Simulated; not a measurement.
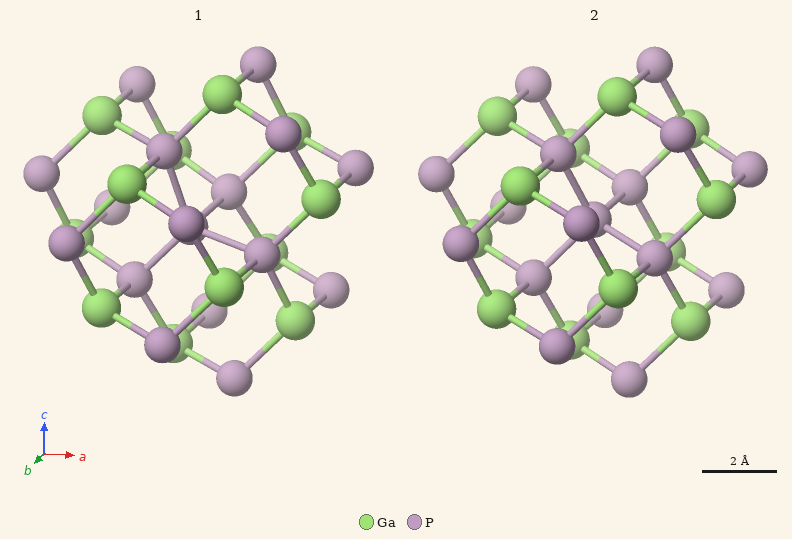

Two geometries of a defect cell of composition Ga31P33 (cell charge −1), drawn at one scale. One is the start of a relaxation, the other its converged end. Style: ball-and-stick. Shown: the atoms within 5.0 Å of the atom that moves most (axes of the cell of the calculation (origin shifted)), from a free direction.

Method: DFT, PBEsol, PAW, plane waves. Set-up: plane-wave cutoff 420 eV; k-point mesh 1 × 1 × 1; mesh shifted by (0.25, 0.25, 0.25); collinear spin; atoms relaxed in a fixed cell; force threshold 0.03 eV/Å; at most 80 steps.

### Which geometry has the lower energy?

Structure 1 is the relaxed one. The largest move is that of a P atom, 0.29 Å along [−3 1 −3]. Largest moves by element: P 0.29 Å, Ga 0.14 Å. The lattice vectors keep their values. Among the contacts that change: P–P 2.342 → 2.234 Å, P–P 2.384 → 2.468 Å, Ga–P 2.387 → 2.309 Å, Ga–P 2.348 → 2.413 Å. Bond angles that change, for instance: P–P–P 108.7° → 121.5°, Ga–P–P 110.4° → 99.1°, Ga–P–P 109.0° → 119.9°. Over 5 geometry steps the energy falls by 0.597 eV per cell of the calculation. Largest force component: 0.68 eV/Å at the start, 0.027 eV/Å at the end. The run took 5.4 s on 1 × NVIDIA GB200 with 8 threads of Arm Neoverse-V2, peak memory 2 GiB.

Limits of the set-up: the cell is charged, on a uniform background, and energies carry no finite-size correction.
